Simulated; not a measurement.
# The potential step between two gates: 1T-SnSSe bilayer, AA

Two oppositely charged gates put a neutral stack in a displacement field D. The voltage between them is D/ε₀ times an electrical distance, shorter than the real one because the stack screens.

Set-up. Plane waves with PAW datasets (the program's set soft_2), PBE-D3(BJ); isolated slab, charged sheets 5 Å from the outer atoms behind model barriers, atoms held. Voltages count from the uncharged case.

```tsv
run	D/ε₀ (V/nm)	step in an electron's potential, upper less lower gate (eV)
run 1	−1.810	−1.578
run 2	0.000	0.000
run 3	0.905	0.788
run 4	1.810	1.575
run 5	2.714	2.361
run 6	3.619	?
```

**Question.** What value belongs in the row marked “?”, and how far can the other rows tell?

A least-squares line through the 5 rows shown has slope 0.8707 and intercept −0.0010; no row lies more than 0.001 eV off it. The size of the slope, 0.871 nm, is the electrical distance; the sheets are 1.899 nm apart, and screening reaches beyond the outer atoms. At 3.619 it gives 0.8707 × 3.619 + (−0.0010) = 3.150 eV, beyond the rows fitted. Rounding and scatter of the rows alone allow about ±0.001 eV there.

The run itself gives 3.146 eV: a miss of −0.004 eV, or 0.1 % of the value. Screening stays linear to within 1 % over this range.

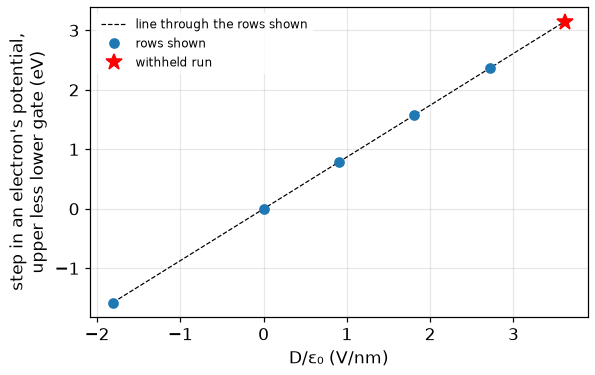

The fit and the withheld run.

**Limits.** The gates are model sheets, not atoms.

Wall times in the study that this comes from, which may hold more runs than are used here (PBE-D3(BJ), SnSeS, 6 atoms, cutoff 420 eV), all on 4 threads of Intel Xeon at 2.50GHz (Skylake/Cascade Lake), shared host:

| run | k-mesh | runs | wall time |
| --- | --- | --- | --- |
| cell relaxation | 12×12×1 | 1 | 5.4 min |
| SCF, bands and DOS | 24×24×1 | 3 | 2 to 2.4 min each |
| SCF and bands | 24×24×1 | 3 | 2.3 to 2.6 min each |

[Logs are printed without paths, hosts, clocks, repeated set-up lines and the standing remarks that a program may print on its own settings, such as how far it seeks lower states.]
